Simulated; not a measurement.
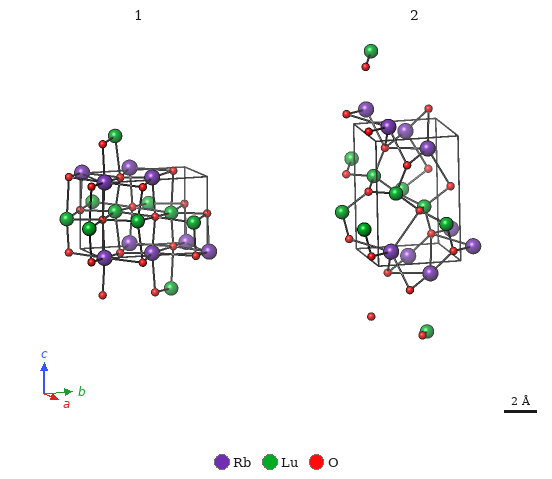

Two geometries of crystalline RbLuO2 (built on the CaCeN2-123 type type), drawn at one scale. One is the start of a relaxation, the other its converged end. Style: ball-and-stick. Shown: the cell of the calculation, slightly off an axis.

Method: DFT, PBEsol, plane waves, PAW. (plane-wave cutoff 420 eV; k-point mesh 6 × 4 × 4; occupations fermi dirac; smearing width 0.05 eV; no spin polarisation; cell and atoms relaxed; force threshold 0.01 eV/Å; at most 120 steps)

Which one is relaxed?

Answer. Structure 2 is the relaxed one. Case: shaken. The atom that moves furthest relative to the cell is a Rb atom (1.33 Å along [0 3 −2]). By element the largest moves are Rb 1.33 Å, Lu 1.16 Å, O 1.08 Å. The drawn cell changes as follows: a 3.603 → 3.602 Å (0.0 %), b 7.232 → 5.686 Å (−21.4 %), c 4.884 → 7.978 Å (+63.3 %), α 91.1° → 90.0°, β 90.0° → 103.0°; the volume changes by +25.1 %. Near-neighbour distances that change, for instance: Lu–Rb 3.558 → 7.160 Å, Lu–O 2.681 → 6.227 Å, Lu–O 2.751 → 6.227 Å, Lu–Rb 3.595 → 6.191 Å. New bonds form, among them: O–Rb (4.22 → 3.19 Å), O–Rb (4.63 → 3.19 Å). Bonds break, among them: Lu–O (2.68 → 4.19 Å), Lu–O (2.68 → 6.23 Å), Lu–O (2.75 → 4.19 Å), Lu–O (2.75 → 6.23 Å). Bond angles that change, for instance: O–Lu–O 172.7° → 108.1°, O–Lu–O 171.0° → 108.1°, Rb–O–Rb 173.9° → 119.3°. Within 0.06 Å the space group is P1 at the start and Cmc2_1 at the end; at a tighter tolerance small leftover displacements or strains of the cell lower it. After 32 accepted moves (39 points after the start) the energy has fallen by 5.846 eV per cell of the calculation. The largest force component goes from 3.1 to 0.0018 eV/Å. The pressure goes from 3.66 to 0.00 GPa. The line search rejected the trial steps at points 16, 22 of the run. At 5 points the geometry stayed and the basis and grid were re-selected for the new cell (energy shift of 0.448 eV per cell of the calculation at most each time). Cost: 23 min on 2 threads of Arm Neoverse V1 (shared host), peak memory 0.7 GiB.
